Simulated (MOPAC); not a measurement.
# PM6-D3H4 run of C4H8O2 (1,4-dioxane)

What is the vertical ionisation energy of C4H8O2 (1,4-dioxane) at PM6-D3H4? 

The calculation is run with MOPAC 23.2.5.

5 further runs of the same task are left out: 1 that didn't finish, 4 set aside as unsound or not needed.

## 1. The structure to begin with

C4H8O2: 14 atoms, total charge 0, spin state singlet. As SMILES, `C1COCCO1`. Geometry: optimised at PM6-D3H4. The six-membered ring is boat-like, not the chair, which as a rule lies lower.

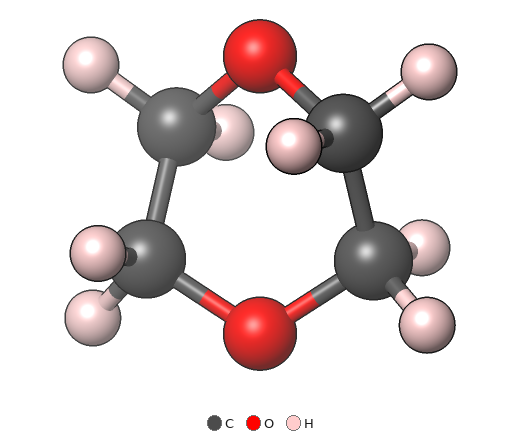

Viewed from a chosen angle; carbon dark grey, oxygen red, hydrogen pink.

## 2. Vibrational wavenumbers at PM6-D3H4

Contents of input.mop:

```
PM6-D3H4 FORCE THERMO(200,600,200) AUX(PRECISION=6) T=10M THREADS=1
PM6-D3H4 frequencies

C     -0.760669 1     0.461623 1     1.074631 1
C      0.754630 1     0.275422 1     1.136606 1
O      1.210119 1    -0.772729 1     0.251872 1
C      0.374973 1    -0.998508 1    -0.905879 1
C     -0.380371 1     0.262094 1    -1.324189 1
O     -1.215826 1     0.773064 1    -0.261283 1
H     -1.297744 1    -0.465635 1     1.376722 1
H     -1.098874 1     1.350971 1     1.652130 1
H      1.291709 1     1.199414 1     0.824675 1
H      1.092588 1    -0.092371 1     2.131258 1
H      1.116055 1    -1.318267 1    -1.672285 1
H     -0.324288 1    -1.819176 1    -0.628286 1
H      0.318889 1     1.086007 1    -1.591999 1
H     -1.121245 1     0.060256 1    -2.129910 1
```

Command:

```bash
$ mopac input.mop
```

input.out, shortened:

```text
MOPAC v23.2.5
PM6-D3H4 CALCULATION RESULTS
[...]
           Empirical Formula: C4 H8 O2  =    14 atoms
      MOLECULAR POINT GROUP   :   D2
[...]
 DIPOLE           X         Y         Z       TOTAL
 POINT-CHG.    -0.000     0.000    -0.000     0.000
 HYBRID        -0.000     0.000    -0.000     0.000
 SUM           -0.000     0.000    -0.000     0.000
          GRADIENT NORM =   0.00712
[...]
          ZERO POINT ENERGY      70.064 KCAL/MOL
[...]
 FREQUENCY            97.17         C  1 -- C  2          +9.8% (329.1%)      0.0%
[...]
 FREQUENCY           183.23         C  1 -- C  2         +10.4% (185.4%)      0.0%
[...]
 FREQUENCY          2753.12         C  1 -- H  8         +15.1% ( 37.8%)     98.7%
[...]
 FREQUENCY          2754.80         C  2 -- H 10         +13.4% ( 35.6%)     97.6%
[...]
 FREQUENCY          2756.17         C  5 -- H 14         +14.9% ( 37.5%)     98.6%
[...]
 FREQUENCY          2756.65         C  4 -- H 11         +13.1% ( 35.2%)     97.6%
[...]
   TEMP. (K)   PARTITION FUNCTION   H.O.F.    ENTHALPY  HEAT CAPACITY ENTROPY
                                   KCAL/MOL   CAL/MOLE    CAL/K/MOL  CAL/K/MOL
 298.00  VIB.     0.9566D+01                  1878.0028    15.0043    10.7895
         ROT.     0.2795D+05                   888.2803     2.9808    23.3260
         INT.     0.2673D+06                  2766.2831    17.9851    34.1155
         TRA.     0.7995D+27                  1480.4672     4.9680    39.3383
         TOT.                      -77.748    4246.7502    22.9531    73.4539
 200.00  VIB.     0.3581D+01                   752.9855     8.3305     6.2999
         ROT.     0.1537D+05                   596.1613     2.9808    22.1374
[...]
           FORCE CONSTANT IN CARTESIAN COORDINATES (Millidynes/A)
    ATOM   CHEMICAL       X               Y               Z
   NUMBER   SYMBOL  FORCE CONSTANT  FORCE CONSTANT  FORCE CONSTANT
      1       C        7.269077        6.653037        6.437451
      2       C        7.269247        6.571062        6.519256
      3       O        4.182029        7.330228        1.725418
      4       C        6.899020        6.915791        6.544753
      5       C        6.899141        6.483762        6.976662
      6       O        4.181597        4.257116        4.798962
      7       H        1.188594        1.372799        2.973129
      8       H        1.187940        3.604344        0.748303
      9       H        1.188575        1.460966        2.884982
     10       H        1.188390        1.289959        3.062237
[...]
 * JOB ENDED NORMALLY *
[...]
```

Run time: 0.14 s. Hardware: 1 thread of Arm Neoverse N1, shared host.

## 3. The doublet cation: a single-point energy at PM6-D3H4

Contents of c4h8o2.mop:

```
PM6-D3H4 1SCF CHARGE=1 DISP AUX(PRECISION=9) THREADS=1
C4H8O2 energy

C     -0.760669 1     0.461623 1     1.074631 1
C      0.754630 1     0.275422 1     1.136606 1
O      1.210119 1    -0.772729 1     0.251872 1
C      0.374973 1    -0.998508 1    -0.905879 1
C     -0.380371 1     0.262094 1    -1.324189 1
O     -1.215826 1     0.773064 1    -0.261283 1
H     -1.297744 1    -0.465635 1     1.376722 1
H     -1.098874 1     1.350971 1     1.652130 1
H      1.291709 1     1.199414 1     0.824675 1
H      1.092588 1    -0.092371 1     2.131258 1
H      1.116055 1    -1.318267 1    -1.672285 1
H     -0.324288 1    -1.819176 1    -0.628286 1
H      0.318889 1     1.086007 1    -1.591999 1
H     -1.121245 1     0.060256 1    -2.129910 1
```

Command:

```bash
$ mopac c4h8o2.mop
```

c4h8o2.out, shortened:

```text
MOPAC v23.2.5
PM6-D3H4 CALCULATION RESULTS
[...]
           Empirical Formula: C4 H8 O2  =    14 atoms
      MOLECULAR POINT GROUP   :   D2
[...]
     SCF FIELD WAS ACHIEVED
[...]
                              SUM =        138.37688 KCAL/MOL = FINAL HEAT OF FORMATION
          TOTAL ENERGY            =      -1172.11247 EV
          ELECTRONIC ENERGY       =      -4638.58522 EV
          CORE-CORE REPULSION     =       3466.47275 EV
          COSMO AREA              =        119.72 SQUARE ANGSTROMS
          COSMO VOLUME            =        109.51 CUBIC ANGSTROMS
          IONIZATION POTENTIAL    =         14.480503 EV
          ALPHA SOMO LUMO (EV)    =        -16.418 -4.833
          BETA  SOMO LUMO (EV)    =        -14.481 -9.079
          NO. OF ALPHA ELECTRONS  =         18
          NO. OF BETA  ELECTRONS  =         17
          MOLECULAR WEIGHT        =         88.1060         POINT GROUP:  D2
[...]
              NET ATOMIC CHARGES AND DIPOLE CONTRIBUTIONS
  ATOM NO.   TYPE          CHARGE      No. of ELECS.   s-Pop       p-Pop
    1          C          -0.127753        4.1278     1.13573     2.99202
    2          C          -0.127748        4.1277     1.13573     2.99202
    3          O          -0.116402        6.1164     1.87909     4.23731
    4          C          -0.127756        4.1278     1.13573     2.99203
    5          C          -0.127752        4.1278     1.13573     2.99202
    6          O          -0.116400        6.1164     1.87909     4.23731
    7          H           0.219284        0.7807     0.78072
    8          H           0.216669        0.7833     0.78333
    9          H           0.219285        0.7807     0.78072
   10          H           0.216666        0.7833     0.78333
   11          H           0.216669        0.7833     0.78333
   12          H           0.219286        0.7807     0.78071
[...]
 DIPOLE           X         Y         Z       TOTAL
 POINT-CHG.    -0.000    -0.000    -0.000     0.000
 HYBRID        -0.000    -0.000    -0.000     0.000
 SUM           -0.000    -0.000    -0.000     0.000
[...]
                    (S**2)  =    0.766035
[...]
 * JOB ENDED NORMALLY *
[...]
```

Run time: 0.06 s. Hardware: 1 thread of Arm Neoverse N1, shared host.

## 4. Summary of results

At PM6-D3H4:

| quantity | value |
| --- | --- |
| run 2, PM6-D3H4: heat of formation | -77.7 kcal/mol |
| run 2, PM6-D3H4: lowest harmonic wavenumber | 97 cm⁻¹ |
| run 2, PM6-D3H4: highest harmonic wavenumber | 2757 cm⁻¹ |
| run 2, PM6-D3H4: zero-point energy | 293.1 kJ/mol |
| doublet cation: total energy | -43.07434 Eh |
| doublet cation: HOMO energy (over α and β) | -14.48 eV |
| doublet cation: LUMO energy (over α and β) | -9.08 eV |
| doublet cation: dispersion energy | -5.86 kJ/mol |
| doublet cation: heat of formation | 138.4 kcal/mol |
| doublet cation: ⟨S²⟩ | 0.766 |
| vertical ionisation energy (to the doublet cation) | 9.372 eV |

In words: Removing an electron at fixed nuclei costs 9.37 eV (904 kJ/mol). All 36 modes (run 2, PM6-D3H4) are real, so the shape is a minimum at this level.
